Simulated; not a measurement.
# Run report: C$_{3}$H$_{3}$FSZn, molecular dynamics (part 2 of 2)

C$_{3}$H$_{3}$FSZn; RKS r2SCAN-d4/def2-SVP. The geometry comes from this level: PBE0-D4/def2-TZVP.

Geometry of the input (Å):
```
F  3.1523  -2.7521  -0.5476
Zn 1.8935  -1.5849  -0.2254
C  0.5259  -0.3239  0.1118
C  -0.5753  0.0652  -0.5551
C  -1.1189  1.0987  0.3764
S  0.3005  0.7726  1.4982
H  -0.9779  -0.2645  -1.5060
H  -1.1231  2.1247  0.0033
H  -2.0770  0.8643  0.8445
```

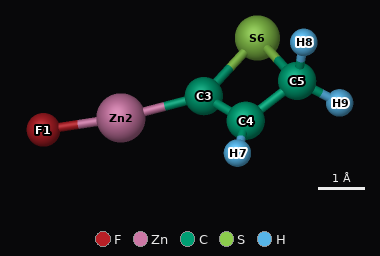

**Figure 1.** The geometry at step 20 of the log (ball-and-stick view, seen at a tilt; atoms are numbered from 1 in the order of the input).

Trajectory as extended XYZ, continued:
```
9
Properties=species:S:1:pos:R:3:forces:R:3 step=9 time_fs=9.0 energy=-65111.73918 temperature=361.4
F     3.1852   -2.7372   -0.5404   -0.5531   0.3957   0.0641
Zn    1.8742   -1.5946   -0.2478    1.2997  -0.8139  -0.0194
C     0.5522   -0.3498    0.0986   -0.7697   0.7755   0.4207
C    -0.5566   -0.0353   -0.6379    0.1987   2.0217   4.6825
C    -1.0830    1.0968    0.3817   -0.0653  -0.9828  -2.0214
S     0.2850    0.8290    1.5826    0.2708  -1.2245  -1.9926
H    -0.8999   -0.3096   -1.5984   -0.4929  -0.4450  -1.2286
H    -1.0556    1.9947   -0.2350    0.4258   0.9147   0.2610
H    -2.0559    1.1214    0.8878   -0.3138  -0.6413  -0.1663
9
Properties=species:S:1:pos:R:3:forces:R:3 step=10 time_fs=10.0 energy=-65111.75561 temperature=376.9
F     3.1876   -2.7346   -0.5394   -0.5506   0.3839   0.0556
Zn    1.8728   -1.5962   -0.2503    1.3343  -0.8235  -0.0042
C     0.5551   -0.3512    0.0994   -0.9007   0.8286   0.4224
C    -0.5578   -0.0399   -0.6358    0.0675   1.7467   3.8387
C    -1.0813    1.0953    0.3741    0.2547  -1.0686  -1.9203
S     0.2838    0.8339    1.5899    0.2303  -1.3084  -2.1199
H    -0.8946   -0.3227   -1.6220   -0.2118  -0.1808  -0.3541
H    -1.0274    1.9919   -0.2344    0.3504   1.0139   0.1594
H    -2.0460    1.1227    0.8782   -0.5741  -0.5917  -0.0775
9
Properties=species:S:1:pos:R:3:forces:R:3 step=11 time_fs=11.0 energy=-65111.77713 temperature=400.2
F     3.1897   -2.7318   -0.5384   -0.5384   0.3649   0.0454
Zn    1.8716   -1.5979   -0.2528    1.3398  -0.8113   0.0154
C     0.5573   -0.3519    0.1006   -0.9441   0.8338   0.4630
C    -0.5589   -0.0430   -0.6306   -0.1252   1.4291   2.7557
C    -1.0795    1.0929    0.3649    0.4344  -0.8958  -1.8327
S     0.2826    0.8384    1.5965    0.1879  -1.3804  -2.2114
H    -0.8913   -0.3375   -1.6490    0.0829   0.1212   0.6383
H    -0.9959    1.9988   -0.2322    0.2294   0.8566   0.1974
H    -2.0416    1.1183    0.8679   -0.6667  -0.5181  -0.0713
9
Properties=species:S:1:pos:R:3:forces:R:3 step=12 time_fs=12.0 energy=-65111.79294 temperature=418.5
F     3.1916   -2.7288   -0.5374   -0.5164   0.3385   0.0336
Zn    1.8706   -1.5997   -0.2554    1.3165  -0.7766   0.0402
C     0.5587   -0.3520    0.1022   -0.9198   0.8003   0.5336
C    -0.5602   -0.0450   -0.6232   -0.2394   1.1674   1.8190
C    -1.0773    1.0898    0.3543    0.4374  -0.5062  -1.7034
S     0.2815    0.8426    1.6025    0.1448  -1.4419  -2.2740
H    -0.8872   -0.3512   -1.6698    0.2720   0.3544   1.3780
H    -0.9621    2.0139   -0.2281    0.0591   0.4909   0.3333
H    -2.0435    1.1089    0.8569   -0.5541  -0.4267  -0.1604
9
Properties=species:S:1:pos:R:3:forces:R:3 step=13 time_fs=13.0 energy=-65111.81363 temperature=442.1
F     3.1932   -2.7256   -0.5363   -0.4847   0.3047   0.0201
Zn    1.8698   -1.6016   -0.2579    1.2659  -0.7200   0.0708
C     0.5594   -0.3514    0.1042   -0.8449   0.7379   0.6280
C    -0.5616   -0.0461   -0.6144   -0.2347   0.9884   1.1605
C    -1.0747    1.0863    0.3423    0.2958  -0.0212  -1.4734
S     0.2804    0.8462    1.6079    0.1024  -1.4925  -2.3139
H    -0.8806   -0.3615   -1.6775    0.3301   0.4806   1.7420
H    -0.9278    2.0337   -0.2209   -0.1432   0.0438   0.4759
H    -2.0508    1.0955    0.8443   -0.2868  -0.3217  -0.3102
9
Properties=species:S:1:pos:R:3:forces:R:3 step=14 time_fs=14.0 energy=-65111.85004 temperature=482.3
F     3.1945   -2.7223   -0.5353   -0.4433   0.2638   0.0049
Zn    1.8692   -1.6036   -0.2604    1.1902  -0.6427   0.1074
C     0.5594   -0.3502    0.1067   -0.7316   0.6551   0.7415
C    -0.5632   -0.0464   -0.6046   -0.1130   0.8889   0.7987
C    -1.0719    1.0827    0.3292    0.0823   0.4347  -1.1237
S     0.2794    0.8495    1.6125    0.0620  -1.5312  -2.3352
H    -0.8707   -0.3672   -1.6685    0.2681   0.4918   1.7185
H    -0.8949    2.0539   -0.2091   -0.3447  -0.3538   0.5475
H    -2.0607    1.0789    0.8288    0.0300  -0.2066  -0.4598
9
Properties=species:S:1:pos:R:3:forces:R:3 step=15 time_fs=15.0 energy=-65111.90023 temperature=536.2
F     3.1956   -2.7189   -0.5342   -0.3927   0.2160  -0.0121
Zn    1.8688   -1.6058   -0.2628    1.0918  -0.5467   0.1498
C     0.5588   -0.3485    0.1098   -0.5876   0.5575   0.8690
C    -0.5650   -0.0459   -0.5942    0.1197   0.8682   0.7464
C    -1.0690    1.0795    0.3151   -0.1328   0.7819  -0.6735
S     0.2784    0.8523    1.6164    0.0245  -1.5566  -2.3397
H    -0.8583   -0.3682   -1.6431    0.0970   0.3798   1.3021
H    -0.8652    2.0707   -0.1921   -0.5125  -0.6132   0.5122
H    -2.0705    1.0604    0.8089    0.2925  -0.0868  -0.5543
9
Properties=species:S:1:pos:R:3:forces:R:3 step=16 time_fs=16.0 energy=-65111.94376 temperature=582.1
F     3.1965   -2.7153   -0.5331   -0.3336   0.1619  -0.0307
Zn    1.8685   -1.6080   -0.2653    0.9739  -0.4348   0.1973
C     0.5577   -0.3463    0.1136   -0.4157   0.4472   1.0045
C    -0.5666   -0.0448   -0.5831    0.4530   0.9281   1.0094
C    -1.0663    1.0770    0.3005   -0.3068   0.9870  -0.1567
S     0.2774    0.8546    1.6196   -0.0098  -1.5671  -2.3270
H    -0.8450   -0.3655   -1.6052   -0.1712   0.1375   0.4964
H    -0.8405    2.0817   -0.1701   -0.6216  -0.6897   0.3692
H    -2.0774    1.0411    0.7837    0.4318   0.0300  -0.5624
9
Properties=species:S:1:pos:R:3:forces:R:3 step=17 time_fs=17.0 energy=-65111.95294 temperature=591.9
F     3.1973   -2.7117   -0.5321   -0.2668   0.1024  -0.0508
Zn    1.8684   -1.6103   -0.2677    0.8393  -0.3097   0.2491
C     0.5563   -0.3438    0.1182   -0.2125   0.3225   1.1423
C    -0.5678   -0.0429   -0.5713    0.8413   1.0354   1.4690
C    -1.0638    1.0752    0.2858   -0.4253   1.0487   0.3940
S     0.2764    0.8564    1.6221   -0.0415  -1.5608  -2.2948
H    -0.8333   -0.3616   -1.5626   -0.4943  -0.2039  -0.5702
H    -0.8217    2.0860   -0.1446   -0.6568  -0.5699   0.1378
H    -2.0801    1.0220    0.7531    0.4166   0.1352  -0.4763
9
Properties=species:S:1:pos:R:3:forces:R:3 step=18 time_fs=18.0 energy=-65111.92582 temperature=564.5
F     3.1979   -2.7080   -0.5311   -0.1936   0.0385  -0.0723
Zn    1.8684   -1.6126   -0.2701    0.6914  -0.1750   0.3043
C     0.5548   -0.3411    0.1237    0.0308   0.1798   1.2789
C    -0.5684   -0.0402   -0.5583    1.1672   1.0662   1.7324
C    -1.0616    1.0743    0.2714   -0.4934   0.9964   0.9496
S     0.2754    0.8578    1.6239   -0.0713  -1.5345  -2.2404
H    -0.8264   -0.3595   -1.5254   -0.7635  -0.5201  -1.4960
H    -0.8092    2.0849   -0.1178   -0.6154  -0.2717  -0.1490
H    -2.0789    1.0043    0.7179    0.2479   0.2204  -0.3076
9
Properties=species:S:1:pos:R:3:forces:R:3 step=19 time_fs=19.0 energy=-65111.89602 temperature=532.8
F     3.1984   -2.7043   -0.5301   -0.1153  -0.0289  -0.0950
Zn    1.8685   -1.6149   -0.2725    0.5339  -0.0341   0.3623
C     0.5532   -0.3381    0.1303    0.3193   0.0164   1.4097
C    -0.5680   -0.0366   -0.5439    1.2787   0.8363   1.2703
C    -1.0598    1.0741    0.2577   -0.5305   0.9012   1.4805
S     0.2744    0.8587    1.6251   -0.1007  -1.4858  -2.1623
H    -0.8267   -0.3625   -1.5025   -0.8351  -0.6228  -1.7362
H    -0.8026    2.0812   -0.0925   -0.5125   0.1370  -0.4437
H    -2.0753    0.9887    0.6798   -0.0377   0.2809  -0.0855
9
Properties=species:S:1:pos:R:3:forces:R:3 step=20 time_fs=20.0 energy=-65111.87834 temperature=511.2
F     3.1988   -2.7006   -0.5292   -0.0337  -0.0984  -0.1188
Zn    1.8686   -1.6173   -0.2748    0.3719   0.1088   0.4224
C     0.5519   -0.3352    0.1380    0.6378  -0.1637   1.5233
C    -0.5667   -0.0324   -0.5285    1.1325   0.2879  -0.0263
C    -1.0585    1.0747    0.2452   -0.5678   0.8770   1.9540
S     0.2733    0.8591    1.6256   -0.1311  -1.4143  -2.0638
H    -0.8351   -0.3714   -1.4962   -0.6633  -0.4402  -1.1460
H    -0.8009    2.0788   -0.0713   -0.3863   0.5243  -0.6893
H    -2.0721    0.9757    0.6408   -0.3600   0.3185   0.1446
9
Properties=species:S:1:pos:R:3:forces:R:3 step=21 time_fs=21.0 energy=-65111.84850 temperature=477.9
F     3.1993   -2.6969   -0.5283    0.0494  -0.1688  -0.1435
Zn    1.8689   -1.6196   -0.2770    0.2117   0.2497   0.4842
C     0.5512   -0.3324    0.1469    0.9442  -0.3468   1.5996
C    -0.5644   -0.0279   -0.5130    0.8479  -0.4160  -1.6571
C    -1.0576    1.0760    0.2343   -0.6468   1.0360   2.3392
S     0.2722    0.8592    1.6255   -0.1640  -1.3219  -1.9526
H    -0.8498   -0.3846   -1.5010   -0.3529  -0.1039  -0.1639
H    -0.8029    2.0815   -0.0568   -0.2864   0.7280  -0.8362
H    -2.0723    0.9658    0.6033   -0.6031   0.3437   0.3305
9
Properties=species:S:1:pos:R:3:forces:R:3 step=22 time_fs=22.0 energy=-65111.80048 temperature=427.0
F     3.1997   -2.6933   -0.5275    0.1321  -0.2387  -0.1690
Zn    1.8691   -1.6219   -0.2791    0.0594   0.3846   0.5473
C     0.5512   -0.3299    0.1571    1.1831  -0.5125   1.6170
C    -0.5614   -0.0238   -0.4990    0.5756  -1.0531  -3.0416
C    -1.0572    1.0782    0.2253   -0.8038   1.4042   2.6160
S     0.2710    0.8588    1.6248   -0.1999  -1.2114  -1.8371
H    -0.8679   -0.3987   -1.5072   -0.0413   0.2078   0.6981
H    -0.8077    2.0910   -0.0503   -0.2444   0.6489  -0.8670
H    -2.0783    0.9592    0.5689   -0.6609   0.3703   0.4363
9
Properties=species:S:1:pos:R:3:forces:R:3 step=23 time_fs=23.0 energy=-65111.76147 temperature=385.8
F     3.2003   -2.6899   -0.5268    0.2125  -0.3069  -0.1950
Zn    1.8694   -1.6242   -0.2812   -0.0795   0.5100   0.6117
C     0.5521   -0.3278    0.1685    1.3054  -0.6404   1.5582
C    -0.5579   -0.0205   -0.4873    0.3956  -1.4828  -3.8906
C    -1.0575    1.0814    0.2184   -1.0374   1.8742   2.7720
S     0.2698    0.8581    1.6235   -0.2387  -1.0846  -1.7227
H    -0.8863   -0.4108   -1.5069    0.1952   0.4006   1.2053
H    -0.8147    2.1069   -0.0521   -0.2521   0.3255  -0.8008
H    -2.0906    0.9561    0.5387   -0.5010   0.4044   0.4619
9
Properties=species:S:1:pos:R:3:forces:R:3 step=24 time_fs=24.0 energy=-65111.75806 temperature=382.4
F     3.2009   -2.6866   -0.5261    0.2887  -0.3719  -0.2213
Zn    1.8697   -1.6263   -0.2832   -0.2014   0.6231   0.6776
C     0.5541   -0.3262    0.1813    1.2812  -0.7168   1.4123
C    -0.5542   -0.0184   -0.4788    0.3287  -1.6429  -4.1379
C    -1.0586    1.0862    0.2137   -1.2858   2.2615   2.7932
S     0.2685    0.8570    1.6217   -0.2795  -0.9424  -1.6109
H    -0.9030   -0.4191   -1.4949    0.3296   0.4493   1.3230
H    -0.8242    2.1258   -0.0615   -0.2741  -0.0987  -0.6761
H    -2.1078    0.9569    0.5129   -0.1875   0.4389   0.4401
9
Properties=species:S:1:pos:R:3:forces:R:3 step=25 time_fs=25.0 energy=-65111.79564 temperature=422.6
F     3.2017   -2.6835   -0.5256    0.3587  -0.4322  -0.2477
Zn    1.8699   -1.6284   -0.2851   -0.3042   0.7225   0.7447
C     0.5571   -0.3252    0.1952    1.1058  -0.7394   1.1756
C    -0.5502   -0.0176   -0.4736    0.3829  -1.5104  -3.7911
C    -1.0607    1.0928    0.2113   -1.4546   2.4121   2.6705
S     0.2672    0.8557    1.6194   -0.3212  -0.7851  -1.4995
H    -0.9164   -0.4231   -1.4703    0.3459   0.3469   1.0649
H    -0.8364    2.1437   -0.0774   -0.2763  -0.4732  -0.5292
H    -2.1267    0.9619    0.4913    0.1631   0.4588   0.4117
9
Properties=species:S:1:pos:R:3:forces:R:3 step=26 time_fs=26.0 energy=-65111.85581 temperature=486.7
F     3.2026   -2.6806   -0.5253    0.4206  -0.4861  -0.2736
Zn    1.8701   -1.6304   -0.2869   -0.3877   0.8075   0.8125
C     0.5610   -0.3247    0.2100    0.8009  -0.7178   0.8526
C    -0.5458   -0.0180   -0.4715    0.5707  -1.0910  -2.8876
C    -1.0640    1.1013    0.2110   -1.4686   2.2633   2.4141
S     0.2657    0.8541    1.6167   -0.3625  -0.6131  -1.3847
H    -0.9265   -0.4238   -1.4355    0.2238   0.0879   0.4478
H    -0.8511    2.1572   -0.0984   -0.2409  -0.7019  -0.3863
H    -2.1440    0.9713    0.4737    0.4436   0.4512   0.4052
9
Properties=species:S:1:pos:R:3:forces:R:3 step=27 time_fs=27.0 energy=-65111.90628 temperature=541.1
F     3.2038   -2.6780   -0.5250    0.4723  -0.5320  -0.2983
Zn    1.8702   -1.6322   -0.2885   -0.4526   0.8783   0.8792
C     0.5655   -0.3249    0.2255    0.4121  -0.6704   0.4603
C    -0.5410   -0.0193   -0.4717    0.8796  -0.4464  -1.5641
C    -1.0685    1.1116    0.2126   -1.2995   1.8370   2.0572
S     0.2641    0.8524    1.6136   -0.4019  -0.4263  -1.2619
H    -0.9345   -0.4237   -1.3965   -0.0333  -0.3025  -0.4380
H    -0.8682    2.1639   -0.1231   -0.1645  -0.7472  -0.2660
H    -2.1571    0.9850    0.4600    0.5877   0.4095   0.4316
9
Properties=species:S:1:pos:R:3:forces:R:3 step=28 time_fs=28.0 energy=-65111.92983 temperature=568.6
F     3.2052   -2.6757   -0.5249    0.5121  -0.5684  -0.3210
Zn    1.8703   -1.6340   -0.2901   -0.5006   0.9352   0.9427
C     0.5704   -0.3256    0.2414   -0.0009  -0.6184   0.0287
C    -0.5355   -0.0210   -0.4731    1.1969   0.2535  -0.1823
C    -1.0740    1.1235    0.2159   -0.9586   1.2088   1.6480
S     0.2624    0.8505    1.6101   -0.4370  -0.2245  -1.1254
H    -0.9429   -0.4264   -1.3616   -0.3278  -0.7039  -1.2982
H    -0.8868    2.1635   -0.1503   -0.0533  -0.6158  -0.1813
H    -2.1646    1.0026    0.4503    0.5692   0.3335   0.4887
9
Properties=species:S:1:pos:R:3:forces:R:3 step=29 time_fs=29.0 energy=-65111.94554 temperature=587.5
F     3.2069   -2.6736   -0.5250    0.5384  -0.5938  -0.3406
Zn    1.8703   -1.6355   -0.2915   -0.5333   0.9786   1.0006
C     0.5753   -0.3268    0.2573   -0.3808  -0.5787  -0.4057
C    -0.5291   -0.0224   -0.4747    1.2892   0.7402   0.7198
C    -1.0803    1.1362    0.2205   -0.4797   0.4805   1.2331
S     0.2606    0.8485    1.6062   -0.4653  -0.0082  -0.9702
H    -0.9543   -0.4359   -1.3391   -0.4438  -0.8950  -1.6682
H    -0.9060    2.1572   -0.1793    0.0792  -0.3523  -0.1360
H    -2.1666    1.0235    0.4454    0.3960   0.2287   0.5672
9
Properties=species:S:1:pos:R:3:forces:R:3 step=30 time_fs=30.0 energy=-65111.96987 temperature=612.2
F     3.2088   -2.6718   -0.5253    0.5503  -0.6074  -0.3565
Zn    1.8702   -1.6370   -0.2927   -0.5514   1.0086   1.0506
C     0.5799   -0.3284    0.2728   -0.6924  -0.5588  -0.8119
C    -0.5216   -0.0233   -0.4757    0.9869   0.8343   0.8514
C    -1.0870    1.1494    0.2262    0.0858  -0.2362   0.8383
S     0.2586    0.8466    1.6021   -0.4838   0.2194  -0.7944
H    -0.9700   -0.4539   -1.3326   -0.2216  -0.7276  -1.3126
H    -0.9244    2.1475   -0.2095    0.2121  -0.0396  -0.1162
H    -2.1649    1.0465    0.4459    0.1143   0.1074   0.6512
```

Summary:

- outcome: finished
- mean temperature over the second half: 513 K
- trajectory: 30 steps, 30 fs
- ensemble: nve
- temperature in the input: 1000 K
- time step: 1 fs
- potential energy (last step): −65111.9699 eV
- mean-field energy (last step): −65111.9142 eV
- dispersion energy (last step): −0.0556 eV
- SCF solution under orbital rotations (last step): stable
- largest force (length of the vector) (last step): 1.557 eV/Å
- dipole moment (last step): 3.26 D
- wall time: 79 s (CPU time 5.1 min)
- peak memory: 0.21 GiB

Notes:

So short a trajectory is not equilibrated.

Hardware: 4 threads of Arm Neoverse V2. The host was shared, and the program was a development build.
